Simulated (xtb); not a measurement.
**C3H7OSeSi− (SMILES C=CCO[SiH2][Se-]): GFN2-xTB**

Aim: the vertical ionisation energy of C3H7OSeSi− at GFN2-xTB, from 2 runs. 

The results are computed with xtb 6.7.1.

4 further runs of the same task are left out: 4 set aside as unsound or not needed.

## (1) The system as given

C3H7OSeSi−: 13 atoms, total charge -1, spin state singlet. As SMILES, `C=CCO[SiH2][Se-]`. Geometry: a GFN2-xTB relaxation, a rough one for these elements and not checked as a minimum. This is one conformer, not always the lowest.

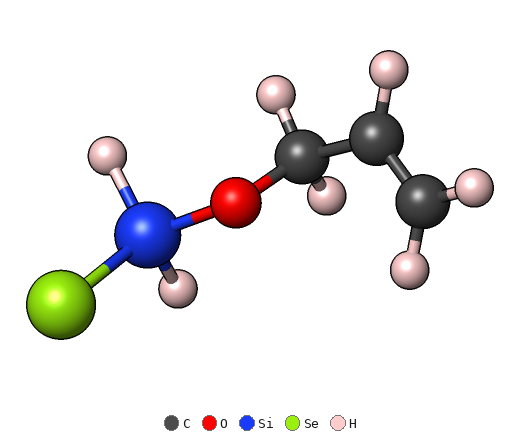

Viewed from a chosen angle; carbon dark grey, oxygen red, silicon blue, selenium green, hydrogen pink.

## (2) Energy and gradient at GFN2-xTB

Input file in.coord:

```
$coord angs
    -0.5764000    -2.2904500     0.1096200  C
     0.5150600    -1.5798200     0.3230000  C
     0.6874600    -0.1774900    -0.1913200  C
    -0.2647900     0.6513200     0.3644100  O
    -0.3527000     2.2322100    -0.0567500  Si
    -1.9700200     3.1775400     1.0129500  Se
    -0.7095400    -3.2786500     0.5200100  H
    -1.3934700    -1.8929700    -0.4685200  H
     1.3212800    -1.9736500     0.9288600  H
     1.6962600     0.1938000     0.0471200  H
     0.5918000    -0.1714000    -1.2911600  H
     0.9636600     2.8296000     0.2220900  H
    -0.5086100     2.2799500    -1.5203200  H
$end
```

The run is started by

```
xtb --json --grad -c -1 -u 0 --gfn 2 -P 1 -- in.coord | tee out.txt
```

The program printed, shortened:

```text
* xtb version 6.7.1
[...]
          :  # basis functions                  43          :
[...]
          :  # electrons                        36          :
[...]
          :  Hamiltonian                  GFN2-xTB          :
[...]
          :  net charge                         -1          :
          :  unpaired electrons                  0          :
[...]
   *** convergence criteria satisfied after 15 iterations ***
[...]
         ::                     SUMMARY                     ::
         :::::::::::::::::::::::::::::::::::::::::::::::::::::
         :: total energy             -19.264492294556 Eh    ::
         :: gradient norm              0.000684398966 Eh/a0 ::
         :: HOMO-LUMO gap              2.189022303317 eV    ::
         ::.................................................::
         :: SCC energy               -19.469700279146 Eh    ::
         :: -> isotropic ES            0.142937180039 Eh    ::
         :: -> anisotropic ES         -0.002458089088 Eh    ::
         :: -> anisotropic XC          0.000850851960 Eh    ::
         :: -> dispersion             -0.009993755979 Eh    ::
         :: repulsion energy           0.205207984589 Eh    ::
         :: add. restraining           0.000000000000 Eh    ::
         :: total charge              -1.000000000000 e     ::
         :::::::::::::::::::::::::::::::::::::::::::::::::::::
[...]
        18        2.0000           -0.1994984              -5.4286 (HOMO)
        19                         -0.1190533              -3.2396 (LUMO)
[...]
     #   Z          covCN         q      C6AA      α(0)
     1   6          2.838    -0.081    30.008     8.977
     2   6          2.884    -0.032    28.790     8.797
     3   6          3.806     0.116    18.683     6.153
     4   8          1.623    -0.412    21.105     6.201
     5  14          3.611     0.593    95.690    18.780
     6  34          0.884    -0.943   259.666    28.241
     7   1          0.926     0.024     2.669     2.555
     8   1          0.926     0.049     2.338     2.391
     9   1          0.925     0.021     2.722     2.580
    10   1          0.923    -0.017     3.363     2.868
    11   1          0.923    -0.011     3.258     2.823
    12   1          0.916    -0.154     7.886     4.392
    13   1          0.916    -0.154     7.884     4.392
[...]
     #   Z sym  total        # sym  WBO       # sym  WBO       # sym  WBO
 ---------------------------------------------------------------------------
     1   6      3.987 --     2      1.988     7      0.978     8      0.975
     2   6      3.988 --     1      1.988     3      1.003     9      0.969
     3   6      3.973 --     4      1.028     2      1.003    10      0.978
                            11      0.966
     4   8      2.164 --     3      1.028     5      0.995
     5  14      3.975 --     6      1.265     4      0.995    12      0.869
                            13      0.868
     6  34      1.384 --     5      1.265
     7   1      0.999 --     1      0.978
     8   1      0.998 --     1      0.975
     9   1      0.999 --     2      0.969
    10   1      1.000 --     3      0.978
    11   1      1.000 --     3      0.966
[...]
molecular dipole:
                 x           y           z       tot (Debye)
 q only:        3.222      -5.149      -1.810
   full:        4.162      -6.010      -2.286      19.469
molecular quadrupole (traceless):
[...]
          | TOTAL ENERGY              -19.264492294556 Eh   |
          | GRADIENT NORM               0.000684398966 Eh/α |
          | HOMO-LUMO GAP               2.189022303317 eV   |
           -------------------------------------------------
[...]
```

Standard error:

```text
normal termination of xtb
```

Run time: 0.03 s. Hardware: 1 thread of Arm Neoverse V2, shared host.

## (3) Doublet neutral C3H7OSeSi, same level

Input file .CHRG:

```
0
```

Input file .UHF:

```
1
```

Input file struc.xyz:

```xyz
13
C3H7OSeSi
C     -0.57640    -2.29045     0.10962
C      0.51506    -1.57982     0.32300
C      0.68746    -0.17749    -0.19132
O     -0.26479     0.65132     0.36441
Si    -0.35270     2.23221    -0.05675
Se    -1.97002     3.17754     1.01295
H     -0.70954    -3.27865     0.52001
H     -1.39347    -1.89297    -0.46852
H      1.32128    -1.97365     0.92886
H      1.69626     0.19380     0.04712
H      0.59180    -0.17140    -1.29116
H      0.96366     2.82960     0.22209
H     -0.50861     2.27995    -1.52032
```

The run is started by

```
xtb --gfn 2 --json --grad --parallel 1 -- struc.xyz > run.log
```

The program printed, shortened:

```text
* xtb version 6.7.1
[...]
          :  # basis functions                  43          :
[...]
          :  # electrons                        35          :
[...]
          :  Hamiltonian                  GFN2-xTB          :
[...]
          :  net charge                          0          :
          :  unpaired electrons                  1          :
[...]
   *** convergence criteria satisfied after 15 iterations ***
[...]
         ::                     SUMMARY                     ::
         :::::::::::::::::::::::::::::::::::::::::::::::::::::
         :: total energy             -18.975330717706 Eh    ::
         :: gradient norm              0.054370701043 Eh/a0 ::
         :: HOMO-LUMO gap              4.471260098387 eV    ::
         ::.................................................::
         :: SCC energy               -19.180538702295 Eh    ::
         :: -> isotropic ES            0.035860191091 Eh    ::
         :: -> anisotropic ES         -0.001449915043 Eh    ::
         :: -> anisotropic XC          0.001412746473 Eh    ::
         :: -> dispersion             -0.009081842139 Eh    ::
         :: repulsion energy           0.205207984589 Eh    ::
         :: add. restraining           0.000000000000 Eh    ::
         :: total charge               0.000000000000 e     ::
         :::::::::::::::::::::::::::::::::::::::::::::::::::::
[...]
        18        1.4896           -0.3899449             -10.6109 (HOMO)
        19                         -0.2256291              -6.1397 (LUMO)
[...]
molecular dipole:
                 x           y           z       tot (Debye)
 q only:        0.434      -0.135      -0.424
   full:        0.926      -0.639      -0.643       3.293
molecular quadrupole (traceless):
[...]
          | TOTAL ENERGY              -18.975330717706 Eh   |
          | GRADIENT NORM               0.054370701043 Eh/α |
          | HOMO-LUMO GAP               4.471260098387 eV   |
           -------------------------------------------------
[...]
```

Standard error:

```text
normal termination of xtb
```

It took 0.026 s on 1 thread of Arm Neoverse V2, shared host.

## (4) Outcome

Level: GFN2-xTB.

| quantity | value |
| --- | --- |
| singlet C3H7OSeSi−: total energy | -19.26449 Eh |
| singlet C3H7OSeSi−: HOMO energy | -5.43 eV |
| singlet C3H7OSeSi−: LUMO energy | -3.24 eV |
| singlet C3H7OSeSi−: HOMO–LUMO gap | 2.19 eV |
| singlet C3H7OSeSi−: dispersion energy | -26.24 kJ/mol |
| singlet C3H7OSeSi−: largest force on an atom | 0.022 eV/Å |
| singlet C3H7OSeSi−: mean polarisability (D4 model) | 99.1 bohr³ |
| doublet neutral C3H7OSeSi: total energy | -18.97533 Eh |
| doublet neutral C3H7OSeSi: dipole moment | 3.29 D |
| doublet neutral C3H7OSeSi: HOMO energy (partly filled) | -10.61 eV |
| doublet neutral C3H7OSeSi: LUMO energy | -6.14 eV |
| doublet neutral C3H7OSeSi: dispersion energy | -23.84 kJ/mol |
| doublet neutral C3H7OSeSi: largest force on an atom | 2.005 eV/Å |
| doublet neutral C3H7OSeSi: mean polarisability (D4 model) | 95.1 bohr³ |
| vertical detachment energy (to the doublet neutral) | 7.868 eV |

**Reading.** The vertical ionisation energy comes to 7.87 eV (759 kJ/mol). xTB total energies overstate such differences by several eV unless an empirical shift is taken off; none is applied here. Mulliken charges (doublet neutral C3H7OSeSi) run from -0.37 on O4 to +0.53 on Si5.
